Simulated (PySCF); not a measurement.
# C$_{7}$H$_{11}$BFN: geometry relaxation

The run: geometry relaxation of C$_{7}$H$_{11}$BFN, SMILES C[B-](C)(F)[n+]1ccccc1. Method and program: PBE0-D3(BJ)/ma-def2-SVP geometry optimisation, gas phase (PySCF 2.14.0).

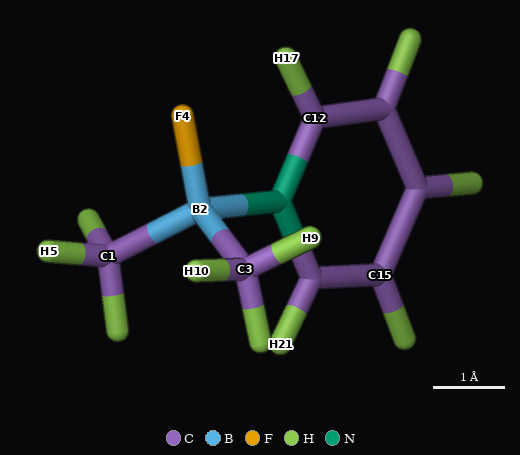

*The starting structure (stick view, seen at a tilt; atoms are numbered from 1 in the order of the input).*

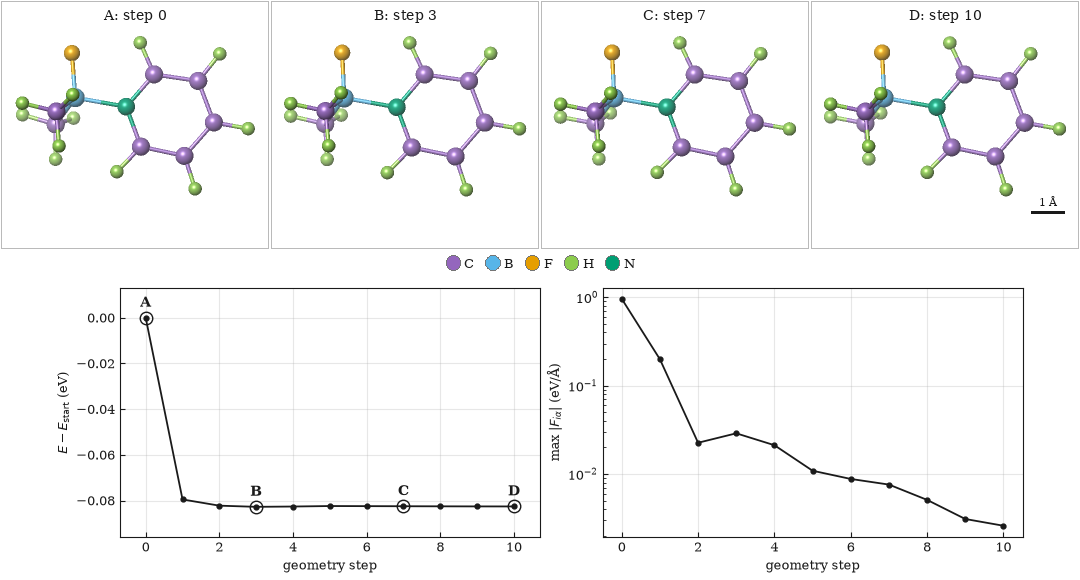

*Frames of the relaxation (ball-and-stick view, seen at a tilt) above the curves, on which the letters mark them (steps are counted from 0).*

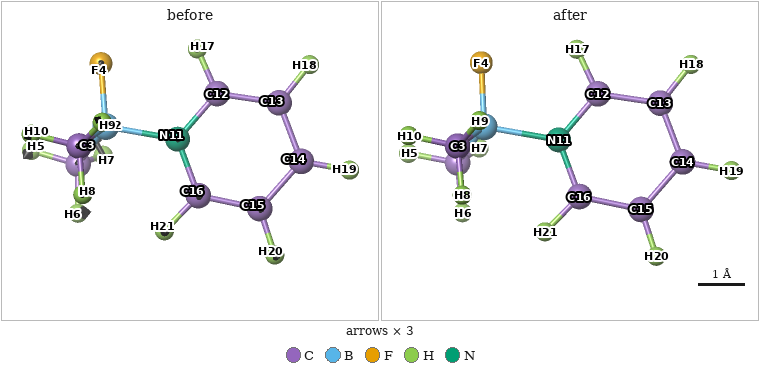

*Before (left) and after (right) the relaxation, at one scale (ball-and-stick view, seen at a tilt). The black arrows give the displacements, magnified 3 times.*

Over 10 geometry steps the energy falls by 0.083 eV. The largest force component goes from 0.96 to 0.0026 eV/Å. H7 moves most after the best rigid fit: 0.19 Å. Largest moves by element: H 0.19 Å, C 0.05 Å, B 0.03 Å, F 0.03 Å, N 0.03 Å. Among the contacts that change: B2–N11 1.606 → 1.661 Å, B2–F4 1.403 → 1.423 Å, B2–C3 1.630 → 1.613 Å, C1–H5 1.086 → 1.102 Å. (Atoms are counted from 1 in the order of the input.)

The input that produced these results follows, with the program's output.

**Input**
```
{"job": {"xc": "PBE0", "basis": "ma-def2-SVP", "d3": "d3bj", "grid": 1, "kind": "geom"}, "charge": 0, "multiplicity": 1}
C     -1.452174    -0.058591    -0.022697
B      0.078002    -0.236516     0.507685
C      1.230185     0.366623    -0.475068
F      0.346731    -1.570141     0.850261
H     -1.625830    -0.728668    -0.859925
H     -1.668115     0.950120    -0.366105
H     -2.179054    -0.313216     0.746882
H      1.053788     1.405696    -0.742484
H      2.218420     0.301097    -0.023172
H      1.262056    -0.205797    -1.398116
N      0.191840     0.558358     1.898443
C      0.519102    -0.079303     3.017462
C      0.631211     0.573755     4.230506
C      0.397214     1.938358     4.284481
C      0.054099     2.594090     3.109337
C     -0.038501     1.868353     1.939630
H      0.690654    -1.140292     2.920765
H      0.897408     0.018935     5.115974
H      0.479254     2.479018     5.214913
H     -0.139308     3.654951     3.102403
H     -0.304804     2.333940     1.004259
```

The first line tells a small driver script what to run in PySCF; the rest is the geometry in Å.

Run as:
```bash
OMP_NUM_THREADS=1 python <driver script> task.json out
```

**Log**
```
step   0  E = -452.07672152  max force = 0.018688
step   1  E = -452.07964356  max force = 0.003869
step   2  E = -452.07974367  max force = 0.000440
step   3  E = -452.07976242  max force = 0.000561
step   4  E = -452.07975747  max force = 0.000412
step   5  E = -452.07974964  max force = 0.000211
step   6  E = -452.07975131  max force = 0.000171
step   7  E = -452.07975285  max force = 0.000148
step   8  E = -452.07975432  max force = 0.000100
step   9  E = -452.07975562  max force = 0.000061
step  10  E = -452.07975622  max force = 0.000050
optimisation converged
```

**Trajectory as extended XYZ (Å, eV, eV/Å), 11 frames, from step=0 to step=10**
```
21
Properties=species:S:1:pos:R:3:forces:R:3 step=0 energy=-12301.63418
C    -1.4522   -0.0586   -0.0227    0.6658  -0.0531   0.3556
B     0.0780   -0.2365    0.5077   -0.1866   0.2797  -0.9610
C     1.2302    0.3666   -0.4751   -0.4860  -0.2641   0.5363
F     0.3467   -1.5701    0.8503    0.1152  -0.5604   0.1902
H    -1.6258   -0.7287   -0.8599   -0.0234  -0.3118  -0.4382
H    -1.6681    0.9501   -0.3661   -0.1409   0.5074  -0.1952
H    -2.1791   -0.3132    0.7469   -0.3540  -0.1338   0.3653
H     1.0538    1.4057   -0.7425   -0.0683   0.5281  -0.1768
H     2.2184    0.3011   -0.0232    0.4770  -0.0352   0.2255
H     1.2621   -0.2058   -1.3981   -0.0505  -0.2772  -0.4497
N     0.1918    0.5584    1.8984    0.0219   0.0659   0.1606
C     0.5191   -0.0793    3.0175    0.0752  -0.1935   0.2576
C     0.6312    0.5738    4.2305   -0.0402   0.2429  -0.0056
C     0.3972    1.9384    4.2845   -0.0133  -0.1400  -0.2034
C     0.0541    2.5941    3.1093    0.0423  -0.0919   0.0928
C    -0.0385    1.8683    1.9396   -0.0366   0.2786   0.0956
H     0.6906   -1.1403    2.9208    0.0513  -0.4277  -0.1432
H     0.8974    0.0189    5.1160    0.1228  -0.2835   0.3570
H     0.4793    2.4790    5.2149    0.0306   0.2420   0.4169
H    -0.1393    3.6549    3.1024   -0.0941   0.4559  -0.0609
H    -0.3048    2.3339    1.0043   -0.1083   0.1715  -0.4194
21
Properties=species:S:1:pos:R:3:forces:R:3 step=1 energy=-12301.71369
C    -1.4546   -0.0756   -0.0235   -0.1317   0.0189  -0.0690
B     0.0661   -0.2485    0.4736    0.0335  -0.0634   0.1990
C     1.2195    0.3273   -0.4885    0.0979   0.0646  -0.1056
F     0.3355   -1.5901    0.8702   -0.0096   0.0489  -0.0214
H    -1.6215   -0.7347   -0.8928    0.0200   0.0308   0.0190
H    -1.7025    0.9490   -0.3546    0.0145  -0.0345   0.0128
H    -2.1915   -0.3655    0.7464    0.0447  -0.0126  -0.0123
H     1.0711    1.3847   -0.7730   -0.0011  -0.0423   0.0085
H     2.2253    0.2414   -0.0401   -0.0432  -0.0201   0.0007
H     1.2336   -0.2520   -1.4277   -0.0195   0.0152   0.0324
N     0.1958    0.5822    1.9177   -0.0182  -0.0593  -0.1653
C     0.5259   -0.0667    3.0374    0.0022   0.0112   0.0127
C     0.6415    0.5982    4.2529    0.0281  -0.1065   0.0467
C     0.4066    1.9671    4.2977    0.0072   0.0811   0.1083
C     0.0639    2.6305    3.1209   -0.0226   0.0852  -0.0391
C    -0.0321    1.9002    1.9472    0.0020  -0.0011   0.0003
H     0.6923   -1.1386    2.9167   -0.0041   0.0084   0.0050
H     0.9131    0.0348    5.1482   -0.0102   0.0313  -0.0226
H     0.4888    2.5159    5.2405   -0.0027  -0.0253  -0.0447
H    -0.1307    3.7048    3.1059    0.0093  -0.0325   0.0096
H    -0.2978    2.3584    0.9928    0.0035   0.0022   0.0251
21
Properties=species:S:1:pos:R:3:forces:R:3 step=2 energy=-12301.71642
C    -1.4593   -0.0863   -0.0197   -0.0065   0.0013   0.0047
B     0.0635   -0.2537    0.4871   -0.0028  -0.0103  -0.0134
C     1.2147    0.3102   -0.4925    0.0063   0.0103   0.0072
F     0.3319   -1.5925    0.8888   -0.0021   0.0202   0.0034
H    -1.6116   -0.7329   -0.8999    0.0081   0.0123   0.0052
H    -1.7138    0.9405   -0.3349   -0.0013  -0.0076   0.0081
H    -2.1926   -0.3981    0.7439    0.0065  -0.0054  -0.0059
H     1.0740    1.3678   -0.7760    0.0050  -0.0087   0.0005
H     2.2211    0.2103   -0.0508   -0.0060  -0.0044  -0.0056
H     1.2094   -0.2720   -1.4288   -0.0096   0.0030   0.0128
N     0.1952    0.5870    1.9151    0.0023  -0.0022   0.0111
C     0.5252   -0.0553    3.0409   -0.0025  -0.0061  -0.0188
C     0.6449    0.6138    4.2537    0.0015   0.0086   0.0076
C     0.4143    1.9854    4.2937    0.0000  -0.0052  -0.0011
C     0.0717    2.6434    3.1124    0.0007   0.0043   0.0066
C    -0.0280    1.9070    1.9421   -0.0011  -0.0096  -0.0226
H     0.6880   -1.1285    2.9266   -0.0035   0.0122   0.0041
H     0.9158    0.0550    5.1509   -0.0027   0.0057  -0.0060
H     0.4990    2.5374    5.2329    0.0010  -0.0010  -0.0075
H    -0.1196    3.7175    3.0932    0.0033  -0.0092  -0.0025
H    -0.2939    2.3648    0.9877    0.0034  -0.0082   0.0121
21
Properties=species:S:1:pos:R:3:forces:R:3 step=3 energy=-12301.71693
C    -1.4672   -0.0959   -0.0068    0.0228  -0.0026   0.0038
B     0.0578   -0.2601    0.4949   -0.0104   0.0042  -0.0251
C     1.2061    0.2941   -0.4940   -0.0151  -0.0043   0.0176
F     0.3264   -1.5957    0.9045    0.0029  -0.0082   0.0025
H    -1.6138   -0.7282   -0.8976   -0.0033   0.0017  -0.0045
H    -1.7309    0.9336   -0.3037   -0.0062   0.0042   0.0040
H    -2.1950   -0.4280    0.7529   -0.0034  -0.0026   0.0023
H     1.0738    1.3521   -0.7779    0.0032   0.0050  -0.0028
H     2.2141    0.1834   -0.0594    0.0059   0.0004  -0.0028
H     1.1864   -0.2897   -1.4286   -0.0017  -0.0018  -0.0012
N     0.1960    0.5892    1.9147    0.0043   0.0121   0.0289
C     0.5253   -0.0461    3.0445   -0.0011   0.0026  -0.0006
C     0.6507    0.6311    4.2525   -0.0042   0.0171  -0.0132
C     0.4264    2.0040    4.2832   -0.0020  -0.0151  -0.0178
C     0.0842    2.6549    3.0977    0.0037  -0.0167   0.0050
C    -0.0212    1.9104    1.9329    0.0019  -0.0009   0.0018
H     0.6831   -1.1204    2.9379   -0.0011  -0.0009   0.0023
H     0.9208    0.0776    5.1528    0.0010  -0.0022   0.0046
H     0.5155    2.5621    5.2178    0.0024   0.0065   0.0048
H    -0.1022    3.7292    3.0713    0.0006   0.0050  -0.0043
H    -0.2868    2.3630    0.9765   -0.0003  -0.0035  -0.0052
21
Properties=species:S:1:pos:R:3:forces:R:3 step=4 energy=-12301.71679
C    -1.4837   -0.1130    0.0202    0.0212  -0.0041   0.0000
B     0.0457   -0.2733    0.5077   -0.0103   0.0039  -0.0179
C     1.1848    0.2663   -0.4990   -0.0110  -0.0089   0.0160
F     0.3169   -1.6045    0.9294    0.0038  -0.0119   0.0019
H    -1.6296   -0.7236   -0.8856   -0.0104  -0.0061  -0.0063
H    -1.7620    0.9204   -0.2481   -0.0049   0.0066   0.0009
H    -2.2009   -0.4731    0.7770   -0.0052   0.0028   0.0051
H     1.0620    1.3244   -0.7864   -0.0013   0.0077  -0.0028
H     2.1971    0.1445   -0.0780    0.0086   0.0051  -0.0021
H     1.1444   -0.3215   -1.4303    0.0032  -0.0043  -0.0074
N     0.1988    0.5920    1.9157    0.0028   0.0106   0.0182
C     0.5272   -0.0309    3.0524    0.0005   0.0052   0.0072
C     0.6644    0.6617    4.2503   -0.0031   0.0091  -0.0110
C     0.4533    2.0368    4.2630   -0.0023  -0.0091  -0.0142
C     0.1118    2.6745    3.0703    0.0021  -0.0134   0.0026
C    -0.0058    1.9151    1.9164    0.0023   0.0055   0.0080
H     0.6747   -1.1079    2.9599    0.0001  -0.0073   0.0014
H     0.9334    0.1184    5.1570    0.0018  -0.0036   0.0063
H     0.5521    2.6071    5.1893    0.0027   0.0059   0.0058
H    -0.0644    3.7501    3.0296    0.0005   0.0065  -0.0034
H    -0.2709    2.3567    0.9550   -0.0013  -0.0001  -0.0082
21
Properties=species:S:1:pos:R:3:forces:R:3 step=5 energy=-12301.71658
C    -1.4973   -0.1238    0.0410    0.0109  -0.0016  -0.0044
B     0.0365   -0.2821    0.5147   -0.0071   0.0021  -0.0019
C     1.1671    0.2509   -0.5045   -0.0034  -0.0054   0.0057
F     0.3113   -1.6106    0.9428    0.0026  -0.0069   0.0011
H    -1.6506   -0.7277   -0.8682   -0.0081  -0.0063  -0.0028
H    -1.7819    0.9108   -0.2161   -0.0018   0.0033  -0.0011
H    -2.2064   -0.4916    0.8018   -0.0017   0.0035   0.0049
H     1.0440    1.3077   -0.7971   -0.0035   0.0033  -0.0021
H     2.1832    0.1300   -0.0919    0.0048   0.0044  -0.0010
H     1.1183   -0.3418   -1.4325    0.0025  -0.0035  -0.0043
N     0.2016    0.5930    1.9163    0.0010   0.0040   0.0026
C     0.5298   -0.0225    3.0568    0.0008   0.0021   0.0063
C     0.6763    0.6796    4.2480   -0.0008   0.0012  -0.0049
C     0.4751    2.0561    4.2494   -0.0010  -0.0023  -0.0035
C     0.1335    2.6859    3.0527    0.0002  -0.0044  -0.0002
C     0.0062    1.9174    1.9061    0.0020   0.0043   0.0058
H     0.6698   -1.1013    2.9731   -0.0002  -0.0046   0.0004
H     0.9450    0.1424    5.1586    0.0012  -0.0018   0.0035
H     0.5817    2.6338    5.1703    0.0022   0.0029   0.0027
H    -0.0350    3.7624    3.0031    0.0007   0.0043  -0.0015
H    -0.2591    2.3522    0.9415   -0.0011   0.0014  -0.0053
21
Properties=species:S:1:pos:R:3:forces:R:3 step=6 energy=-12301.71662
C    -1.5054   -0.1303    0.0531   -0.0044   0.0011  -0.0022
B     0.0309   -0.2873    0.5182    0.0008  -0.0026   0.0074
C     1.1560    0.2430   -0.5083    0.0035   0.0015  -0.0040
F     0.3087   -1.6141    0.9501   -0.0003   0.0016  -0.0003
H    -1.6672   -0.7371   -0.8529   -0.0010  -0.0030   0.0025
H    -1.7911    0.9040   -0.2050    0.0014  -0.0012  -0.0019
H    -2.2098   -0.4941    0.8205    0.0017   0.0028   0.0018
H     1.0284    1.2981   -0.8059   -0.0033  -0.0027  -0.0016
H     2.1747    0.1279   -0.1003   -0.0010   0.0017   0.0005
H     1.1051   -0.3542   -1.4334    0.0001  -0.0016   0.0013
N     0.2032    0.5937    1.9167   -0.0008  -0.0037  -0.0088
C     0.5319   -0.0181    3.0591   -0.0012  -0.0010   0.0021
C     0.6842    0.6889    4.2465    0.0016  -0.0046   0.0025
C     0.4889    2.0662    4.2418    0.0008   0.0041   0.0056
C     0.1467    2.6919    3.0432   -0.0012   0.0049  -0.0020
C     0.0130    1.9187    1.9006    0.0017   0.0009  -0.0005
H     0.6672   -1.0980    2.9800   -0.0002   0.0003  -0.0004
H     0.9529    0.1548    5.1591    0.0002   0.0012  -0.0009
H     0.6008    2.6480    5.1597    0.0009  -0.0006  -0.0017
H    -0.0171    3.7691    2.9888    0.0008  -0.0002   0.0003
H    -0.2529    2.3498    0.9345    0.0000   0.0010   0.0003
21
Properties=species:S:1:pos:R:3:forces:R:3 step=7 energy=-12301.71667
C    -1.5090   -0.1338    0.0591   -0.0076   0.0016   0.0000
B     0.0286   -0.2899    0.5205    0.0013  -0.0031   0.0059
C     1.1507    0.2378   -0.5105    0.0043   0.0045  -0.0038
F     0.3074   -1.6155    0.9554   -0.0008   0.0033  -0.0021
H    -1.6747   -0.7442   -0.8439    0.0015  -0.0011   0.0045
H    -1.7945    0.8999   -0.2021    0.0019  -0.0026  -0.0022
H    -2.2112   -0.4936    0.8304    0.0018   0.0024   0.0005
H     1.0205    1.2916   -0.8116   -0.0022  -0.0041  -0.0017
H     2.1708    0.1261   -0.1049   -0.0028   0.0008   0.0008
H     1.0986   -0.3627   -1.4335   -0.0008  -0.0011   0.0035
N     0.2042    0.5948    1.9165    0.0008  -0.0054  -0.0057
C     0.5331   -0.0152    3.0600   -0.0023  -0.0013  -0.0017
C     0.6880    0.6941    4.2457    0.0015  -0.0030   0.0035
C     0.4950    2.0718    4.2383    0.0012   0.0040   0.0048
C     0.1524    2.6955    3.0387   -0.0009   0.0055  -0.0016
C     0.0161    1.9201    1.8979    0.0015  -0.0018  -0.0031
H     0.6666   -1.0955    2.9830   -0.0001   0.0025  -0.0002
H     0.9569    0.1615    5.1592    0.0000   0.0019  -0.0017
H     0.6092    2.6554    5.1548    0.0004  -0.0009  -0.0024
H    -0.0095    3.7729    2.9822    0.0007  -0.0018   0.0003
H    -0.2501    2.3496    0.9311    0.0005   0.0000   0.0024
21
Properties=species:S:1:pos:R:3:forces:R:3 step=8 energy=-12301.71671
C    -1.5130   -0.1376    0.0658   -0.0051   0.0017   0.0020
B     0.0259   -0.2927    0.5234    0.0011  -0.0013   0.0027
C     1.1451    0.2316   -0.5127    0.0016   0.0045  -0.0015
F     0.3057   -1.6170    0.9616   -0.0007   0.0014  -0.0033
H    -1.6821   -0.7523   -0.8336    0.0017  -0.0009   0.0039
H    -1.7981    0.8951   -0.1994    0.0014  -0.0021  -0.0024
H    -2.2130   -0.4928    0.8411    0.0003   0.0017   0.0007
H     1.0124    1.2839   -0.8180   -0.0012  -0.0030  -0.0021
H     2.1664    0.1231   -0.1094   -0.0023   0.0002   0.0010
H     1.0911   -0.3729   -1.4328   -0.0006  -0.0015   0.0029
N     0.2053    0.5959    1.9163    0.0017  -0.0038  -0.0015
C     0.5348   -0.0115    3.0609   -0.0021  -0.0007  -0.0007
C     0.6924    0.7004    4.2447    0.0008  -0.0003   0.0021
C     0.5016    2.0784    4.2341    0.0010   0.0017   0.0015
C     0.1584    2.6996    3.0333    0.0001   0.0019  -0.0003
C     0.0193    1.9215    1.8947    0.0010  -0.0007  -0.0030
H     0.6664   -1.0922    2.9865    0.0002   0.0016   0.0002
H     0.9616    0.1697    5.1591    0.0001   0.0017  -0.0015
H     0.6181    2.6641    5.1489    0.0003  -0.0004  -0.0021
H    -0.0018    3.7771    2.9743    0.0004  -0.0012  -0.0003
H    -0.2475    2.3492    0.9271    0.0005  -0.0006   0.0016
21
Properties=species:S:1:pos:R:3:forces:R:3 step=9 energy=-12301.71674
C    -1.5183   -0.1421    0.0747   -0.0016   0.0012   0.0031
B     0.0223   -0.2963    0.5273   -0.0002   0.0002  -0.0002
C     1.1377    0.2237   -0.5150   -0.0010   0.0031   0.0006
F     0.3031   -1.6191    0.9691   -0.0003  -0.0005  -0.0028
H    -1.6912   -0.7621   -0.8203    0.0006  -0.0012   0.0025
H    -1.8031    0.8893   -0.1956    0.0006  -0.0010  -0.0023
H    -2.2157   -0.4920    0.8548   -0.0006   0.0013   0.0008
H     1.0028    1.2741   -0.8258   -0.0006  -0.0013  -0.0021
H     2.1604    0.1184   -0.1144   -0.0011   0.0000   0.0008
H     1.0812   -0.3861   -1.4315    0.0001  -0.0018   0.0017
N     0.2067    0.5970    1.9162    0.0020  -0.0018   0.0023
C     0.5372   -0.0069    3.0624   -0.0020   0.0000  -0.0014
C     0.6984    0.7089    4.2434    0.0001   0.0012   0.0000
C     0.5103    2.0872    4.2282    0.0006   0.0001  -0.0011
C     0.1659    2.7048    3.0259    0.0004   0.0001   0.0000
C     0.0233    1.9230    1.8902    0.0012  -0.0013  -0.0011
H     0.6666   -1.0881    2.9915    0.0004   0.0009   0.0006
H     0.9683    0.1809    5.1591    0.0006   0.0009  -0.0001
H     0.6296    2.6759    5.1407    0.0004   0.0007  -0.0006
H     0.0078    3.7824    2.9634    0.0002  -0.0003  -0.0006
H    -0.2445    2.3478    0.9217    0.0002  -0.0005   0.0002
21
Properties=species:S:1:pos:R:3:forces:R:3 step=10 energy=-12301.71676
C    -1.5218   -0.1451    0.0806   -0.0003   0.0008   0.0026
B     0.0197   -0.2987    0.5300   -0.0003   0.0003  -0.0005
C     1.1329    0.2183   -0.5161   -0.0016   0.0019   0.0010
F     0.3010   -1.6206    0.9741   -0.0002  -0.0012  -0.0021
H    -1.6971   -0.7685   -0.8115   -0.0003  -0.0014   0.0016
H    -1.8064    0.8854   -0.1931    0.0002  -0.0005  -0.0019
H    -2.2177   -0.4914    0.8636   -0.0008   0.0012   0.0009
H     0.9971    1.2674   -0.8305   -0.0005  -0.0007  -0.0017
H     2.1564    0.1146   -0.1172   -0.0004   0.0002   0.0005
H     1.0747   -0.3949   -1.4303    0.0005  -0.0018   0.0007
N     0.2076    0.5976    1.9162    0.0014  -0.0010   0.0021
C     0.5390   -0.0038    3.0635   -0.0012   0.0003   0.0000
C     0.7027    0.7149    4.2424    0.0000   0.0011  -0.0004
C     0.5161    2.0934    4.2240    0.0005  -0.0001  -0.0013
C     0.1708    2.7083    3.0206    0.0005  -0.0007   0.0000
C     0.0256    1.9237    1.8871    0.0008   0.0001  -0.0006
H     0.6672   -1.0852    2.9952    0.0003   0.0002   0.0004
H     0.9734    0.1889    5.1591    0.0006   0.0006   0.0001
H     0.6373    2.6843    5.1348    0.0006   0.0009  -0.0003
H     0.0137    3.7858    2.9556    0.0002   0.0003  -0.0008
H    -0.2430    2.3463    0.9180    0.0001  -0.0004  -0.0003
```

**Key numbers**

```csv
quantity,value
outcome,converged
total energy,−452.079756 hartree
dipole moment,6.74 D
point group,Cs
hardware,"1 CPU thread, shared host"
wall time,4.3 min
peak memory,1.3 GiB
```

Hardware used: one thread of Arm Neoverse V2. The machine was shared with other jobs.
